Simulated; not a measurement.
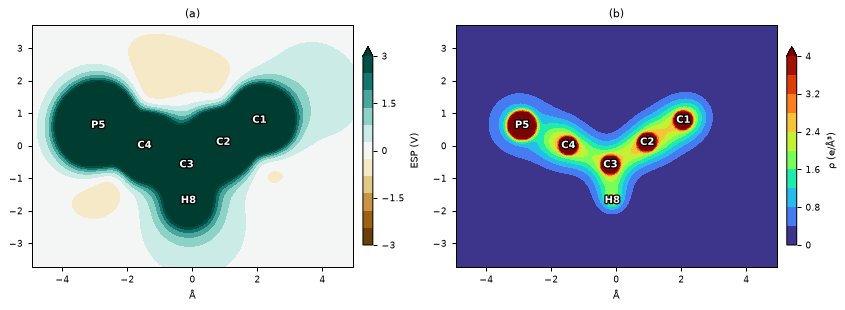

Figure 1: C₄H₃P (SMILES C=C=CC#P). (a) molecular electrostatic potential; (b) total electron density on the plane of atoms C4, C3 and H8.

Geometry: B3LYP-D3(BJ)/def2-SVP.

Method: isolated molecule in a Gaussian basis; Kohn-Sham density functional theory, functional PBE0.

Input file:

```
crystal:
  periodic: [false, false, false]
  atoms:
    - {symbol: C, position_ang: [1.292999, 2.892914, -0.180190]}
    - {symbol: C, position_ang: [0.508219, 1.852251, -0.227058]}
    - {symbol: C, position_ang: [-0.289698, 0.795423, -0.273964]}
    - {symbol: C, position_ang: [-0.096060, -0.309132, -1.149474]}
    - {symbol: P, position_ang: [0.093246, -1.527716, -2.095809]}
    - {symbol: H, position_ang: [2.160760, 2.923286, 0.489712]}
    - {symbol: H, position_ang: [1.114109, 3.771208, -0.812092]}
    - {symbol: H, position_ang: [-1.157513, 0.761924, 0.402154]}
basis:
  gaussian:
    orbitals: def2-TZVPD
hamiltonian:
  xc: pbe0
output:
  forces: true
  orbitals: {seedname: orbitals}
```

Command:

```sh
dft run input.yaml --threads 1 --pin off --max-ram 2610MiB --events-out events.jsonl --progress --plain --runs-dir runs
```

Q: Describe what can be read from this map.

A: The section cuts through C, P and H sites.
C–C (1.30 Å): the density is about 2.4 e/Å³ at the midpoint.
C–P (1.55 Å): ρ at the midpoint is about 1.6 e/Å³.
C–H (1.10 Å): ρ at the midpoint is about 2 e/Å³.
C–C (1.42 Å): ρ at the midpoint is about 2 e/Å³.
Outside the dense part of the molecule the potential is most negative (−0.6 V) near C4.

Timing: the run behind this (8 atoms in its input) took 22 s of wall time on one thread of Intel Xeon at 2.5 GHz (Skylake/Cascade Lake). The host was shared, and the program was a development build.
